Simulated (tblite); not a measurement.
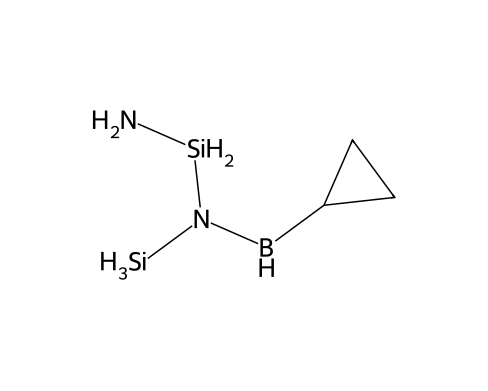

Simulated data, not a measurement (program: tblite).

2D structure.

Question: Give its SMILES.

Answer: N[SiH2]N([SiH3])BC1CC1

Question: What is the molecular formula?

Answer: C3H13BN2Si2.

Question: An optimisation with GFN2-xTB gave a structure of which point group?

Answer: C1. Other conformers may differ.

Time and hardware: the GFN2-xTB harmonic vibrations run behind this (21 atoms in its input) took 1.6 s of wall time on one thread of Arm Neoverse N1, with a peak memory of 0.18 GiB. The host was shared with other jobs, which can slow a run.
